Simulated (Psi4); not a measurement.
Interaction calculation of AlHClF (part 1 of 2)

System: AlHClF.
Method: SAPT0/jun-cc-pVTZ, RHF (Psi4 1.11).

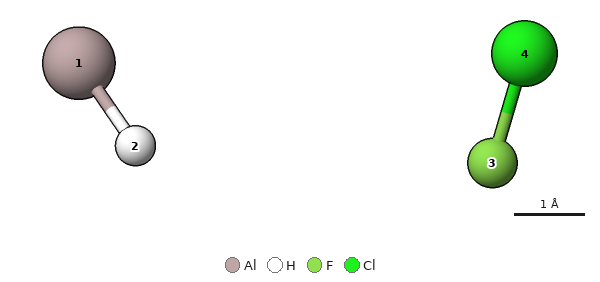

The structure as given in the input (ball-and-stick view, seen on its broad side; atoms are numbered from 1 in the order of the input). Sticks mark near contacts. Bond lengths as drawn: Al–H 1.61 Å and Cl–F 1.68 Å.

## Input file (alclfh.dat)
```
memory 1.6 GB

molecule dimer {
  0 1
  Al     0.000000     0.000000    -0.806740
  H      0.000000     0.000000     0.806740
  --
  0 1
  F      2.957480    -3.808260     3.069880
  Cl     4.417980    -3.570880     2.269530
  symmetry c1
  no_reorient
  no_com
}

set {
  basis       jun-cc-pVTZ
  reference   rhf
  scf_type    df
  freeze_core true
}

e_tot, wfn = energy('sapt0', return_wfn=True)
```

Machine: 1 thread of AMD EPYC (Zen 3), 24 GiB of memory available, shared host.

Run as:
```bash
psi4 -n 1 alclfh.dat alclfh.out
```

## The program's output
```
Psi4 1.11 release

   => Loading Basis Set <=

    Name: JUN-CC-PVTZ
    Role: ORBITAL
    Keyword: BASIS

   => Loading Basis Set <=

    Name: JUN-CC-PVTZ
    Role: ORBITAL
    Keyword: BASIS

  //>>>>>>>>>>>>>>>>>>>>>>>>>>>>>>>>>>>//
  //              Dimer HF             //
  //<<<<<<<<<<<<<<<<<<<<<<<<<<<<<<<<<<<//

   => Loading Basis Set <=

    Name: JUN-CC-PVTZ
    Role: ORBITAL
    Keyword: BASIS

         ---------------------------------------------------------
                                   SCF
                              RHF Reference
                        1 Threads,   1525 MiB Core
         ---------------------------------------------------------

  ==> Geometry <==

    Molecular point group: c1
    Full point group: C1

    Geometry (in Angstrom), charge = 0, multiplicity = 1:

       Center              X                  Y                   Z               Mass
    ------------   -----------------  -----------------  -----------------  -----------------
         AL           0.000000000000     0.000000000000    -0.806740000000    26.981538530000
         H            0.000000000000     0.000000000000     0.806740000000     1.007825032230
         F            2.957480000000    -3.808260000000     3.069880000000    18.998403162730
         CL           4.417980000000    -3.570880000000     2.269530000000    34.968852682000

  Running in c1 symmetry.

  Rotational constants: A =      0.35930  B =      0.00884  C =      0.00868 [cm^-1]
  Rotational constants: A =  10771.60107  B =    265.05106  C =    260.31793 [MHz]
  Nuclear repulsion =   82.930127159565131

  Charge       = 0
  Multiplicity = 1
  Electrons    = 40
  Nalpha       = 20
  Nbeta        = 20

  ==> Algorithm <==

  SCF Algorithm Type is DF.
  DIIS enabled.
  MOM disabled.
  Fractional occupation disabled.
  Guess Type is SAD.
  Energy threshold   = 1.00e-08
  Density threshold  = 1.00e-08
  Integral threshold = 1.00e-12

  ==> Primary Basis <==

  Basis Set: JUN-CC-PVTZ
    Blend: JUN-CC-PVTZ
    Number of shells: 49
    Number of basis functions: 139
    Number of Cartesian functions: 158
    Spherical Harmonics?: true
    Max angular momentum: 3

   => Loading Basis Set <=

    Name: (JUN-CC-PVTZ AUX)
    Role: JKFIT
    Keyword: DF_BASIS_SCF

  ==> Integral Setup <==

  DFHelper Memory: AOs need 0.057 GiB; user supplied 1.118 GiB.
  SCF_SUBTYPE=INCORE selected. In-core MEM_DF algorithm will be used.
  Using in-core AOs.

  ==> MemDFJK: Density-Fitted J/K Matrices <==

    J tasked:                   Yes
    K tasked:                   Yes
    wK tasked:                   No
    Memory [MiB]:              1144
    Algorithm:                 Core
    Schwarz Cutoff:           1E-12
    Mask sparsity (%):      10.0512
    Fitting Condition:        1E-10

   => Auxiliary Basis Set <=

  Basis Set: (JUN-CC-PVTZ AUX)
    Blend: JUN-CC-PVTZ-JKFIT
    Number of shells: 121
    Number of basis functions: 399
    Number of Cartesian functions: 481
    Spherical Harmonics?: true
    Max angular momentum: 4

  Minimum eigenvalue in the overlap matrix is 2.3189451891E-03.
  Reciprocal condition number of the overlap matrix is 5.1019413635E-04.
    Using symmetric orthogonalization.

  ==> Pre-Iterations <==

  SCF Guess: Superposition of Atomic Densities via on-the-fly atomic UHF (no occupation information).

   -------------------------
    Irrep   Nso     Nmo
   -------------------------
     A        139     139
   -------------------------
    Total     139     139
   -------------------------

  ==> Iterations <==

                           Total Energy        Delta E     RMS |[F,P]|

   @DF-RHF iter SAD:  -800.37656543350442   -8.00377e+02   0.00000e+00
   @DF-RHF iter   1:  -801.33201022092021   -9.55445e-01   1.93776e-03 DIIS/ADIIS
   @DF-RHF iter   2:  -801.35579362796659   -2.37834e-02   9.16266e-04 DIIS/ADIIS
   @DF-RHF iter   3:  -801.36020243251323   -4.40880e-03   2.68673e-04 DIIS/ADIIS
   @DF-RHF iter   4:  -801.36071975603386   -5.17324e-04   6.47107e-05 DIIS
   @DF-RHF iter   5:  -801.36077297306144   -5.32170e-05   1.04841e-05 DIIS
   @DF-RHF iter   6:  -801.36077503409967   -2.06104e-06   2.06597e-06 DIIS
   @DF-RHF iter   7:  -801.36077516165381   -1.27554e-07   3.81955e-07 DIIS
   @DF-RHF iter   8:  -801.36077516711907   -5.46527e-09   8.62683e-08 DIIS
   @DF-RHF iter   9:  -801.36077516748264   -3.63571e-10   2.52789e-08 DIIS
   @DF-RHF iter  10:  -801.36077516752198   -3.93356e-11   6.27942e-09 DIIS
  Energy and wave function converged.

  ==> Post-Iterations <==

    Orbital Energies [Eh]
    ---------------------

    Doubly Occupied:

       1A   -104.946360     2A    -58.487759     3A    -26.358997
       4A    -10.662547     5A     -8.129757     6A     -8.125874
       7A     -8.125873     8A     -4.899024     9A     -3.208104
      10A     -3.208103    11A     -3.207298    12A     -1.623097
      13A     -1.110307    14A     -0.715573    15A     -0.715515
      16A     -0.686133    17A     -0.501955    18A     -0.501832
      19A     -0.501557    20A     -0.286774

    Virtual:

      21A      0.013775    22A      0.014778    23A      0.022317
      24A      0.045098    25A      0.050371    26A      0.066207
      27A      0.067266    28A      0.098021    29A      0.100315
      30A      0.102191    31A      0.107450    32A      0.109776
      33A      0.117050    34A      0.124196    35A      0.134799
      36A      0.170826    37A      0.194416    38A      0.221049
      39A      0.239438    40A      0.259659    41A      0.322164
      42A      0.325637    43A      0.334712    44A      0.339172
      45A      0.343475    46A      0.346293    47A      0.347979
      48A      0.362413    49A      0.365925    50A      0.374237
      51A      0.406649    52A      0.407703    53A      0.413451
      54A      0.433676    55A      0.484546    56A      0.613775
      57A      0.624114    58A      0.656407    59A      0.704117
      60A      0.847987    61A      0.848898    62A      0.876753
      63A      0.878502    64A      0.882467    65A      0.885978
      66A      0.896032    67A      0.901467    68A      0.902354
      69A      0.916045    70A      0.916755    71A      0.916990
      72A      0.917950    73A      0.954192    74A      0.956113
      75A      0.965216    76A      0.972057    77A      0.997592
      78A      1.067810    79A      1.092325    80A      1.102762
      81A      1.141328    82A      1.209967    83A      1.286417
      84A      1.288166    85A      1.291390    86A      1.292649
      87A      1.493713    88A      1.629728    89A      2.066220
      90A      2.228099    91A      2.347459    92A      2.350004
      93A      2.362848    94A      2.362888    95A      2.381324
      96A      2.381403    97A      2.432854    98A      2.446675
      99A      2.448345   100A      2.463184   101A      2.466759
     102A      2.483382   103A      2.558769   104A      2.561367
     105A      2.614051   106A      2.623113   107A      2.640794
     108A      2.862103   109A      2.862807   110A      2.968811
     111A      3.089219   112A      3.092109   113A      3.184352
     114A      3.589573   115A      3.589588   116A      3.739776
     117A      3.740013   118A      3.797373   119A      3.976922
     120A      4.260304   121A      4.260699   122A      4.792202
     123A      5.174650   124A      5.245075   125A      5.251084
     126A      5.866211   127A      7.352544   128A      7.352547
     129A      7.372761   130A      7.372762   131A      7.498123
     132A      7.498167   133A      7.793480   134A      9.284229
     135A      9.284700   136A      9.363301   137A      9.365073
     138A      9.552222   139A     12.162429

    Final Occupation by Irrep:
              A
    DOCC [    20 ]
    NA   [    20 ]
    NB   [    20 ]

  @DF-RHF Final Energy:  -801.36077516752198

   => Energetics <=

    Nuclear Repulsion Energy =             82.9301271595651315
    One-Electron Energy =               -1276.5769255942184373
    Two-Electron Energy =                 392.2860232671313270
    Total Energy =                       -801.3607751675218651

Computation Completed

Properties will be evaluated at   0.000000,   0.000000,   0.000000 [a0]

Properties computed using the SCF density matrix

 Multipole Moments:

 ------------------------------------------------------------------------------------
     Multipole            Electronic (a.u.)      Nuclear  (a.u.)        Total (a.u.)
 ------------------------------------------------------------------------------------

 L = 1.  Multiply by 2.5417464519 to convert [e a0] to [Debye]
 Dipole X            :       -191.7908565          192.2285729            0.4377164
 Dipole Y            :        179.5508509         -179.4848646            0.0659864
 Dipole Z            :       -106.9543975          106.8263124           -0.1280851
 Magnitude           :                                                    0.4608206

 ------------------------------------------------------------------------------------

	total time  =          2 seconds =       0.03 minutes

  //>>>>>>>>>>>>>>>>>>>>>>>>>>>>>>>>>>>//
  //            Monomer A HF           //
  //<<<<<<<<<<<<<<<<<<<<<<<<<<<<<<<<<<<//

  ==> Geometry <==

    Molecular point group: c1
    Full point group: C1

    Geometry (in Angstrom), charge = 0, multiplicity = 1:

       Center              X                  Y                   Z               Mass
    ------------   -----------------  -----------------  -----------------  -----------------
         AL           0.000000000000     0.000000000000    -0.806740000000    26.981538530000
         H            0.000000000000     0.000000000000     0.806740000000     1.007825032230
      Gh(F)           2.957480000000    -3.808260000000     3.069880000000    18.998403162730
      Gh(CL)          4.417980000000    -3.570880000000     2.269530000000    34.968852682000

  Running in c1 symmetry.

  Rotational constants: A =      0.35930  B =      0.00884  C =      0.00868 [cm^-1]
  Rotational constants: A =  10771.60107  B =    265.05106  C =    260.31793 [MHz]
  Nuclear repulsion =    4.263643639034881

  Charge       = 0
  Multiplicity = 1
  Electrons    = 14
  Nalpha       = 7
  Nbeta        = 7

  ==> Iterations <==

                           Total Energy        Delta E     RMS |[F,P]|

   @DF-RHF iter SAD:  -241.91414432054447   -2.41914e+02   0.00000e+00
   @DF-RHF iter   1:  -242.45747530017468   -5.43331e-01   6.88222e-04 DIIS/ADIIS
   @DF-RHF iter   2:  -242.46128094680839   -3.80565e-03   1.48019e-04 DIIS/ADIIS
   @DF-RHF iter   3:  -242.46152380847525   -2.42862e-04   3.39812e-05 DIIS
   @DF-RHF iter   4:  -242.46156231852225   -3.85100e-05   5.49795e-06 DIIS
   @DF-RHF iter   5:  -242.46156387425208   -1.55573e-06   9.23800e-07 DIIS
   @DF-RHF iter   6:  -242.46156393329076   -5.90387e-08   1.52727e-07 DIIS
   @DF-RHF iter   7:  -242.46156393482462   -1.53386e-09   1.85226e-08 DIIS
   @DF-RHF iter   8:  -242.46156393483881   -1.41824e-11   2.57540e-09 DIIS
  Energy and wave function converged.

  ==> Post-Iterations <==

    Final Occupation by Irrep:
              A
    DOCC [     7 ]
    NA   [     7 ]
    NB   [     7 ]

  @DF-RHF Final Energy:  -242.46156393483881

   => Energetics <=

    Nuclear Repulsion Energy =              4.2636436390348811
    One-Electron Energy =                -345.8405709703762909
    Two-Electron Energy =                  99.1153633965026586
    Total Energy =                       -242.4615639348387788

Computation Completed

Properties will be evaluated at   0.000000,   0.000000,   0.000000 [a0]

Properties computed using the SCF density matrix

 Multipole Moments:

 ------------------------------------------------------------------------------------
     Multipole            Electronic (a.u.)      Nuclear  (a.u.)        Total (a.u.)
 ------------------------------------------------------------------------------------
```

Run time: the Psi4 run behind this (4 atoms in its input) took 10 s on one thread of AMD EPYC 7B13 (Zen 3). The machine was shared, so the time is rough.
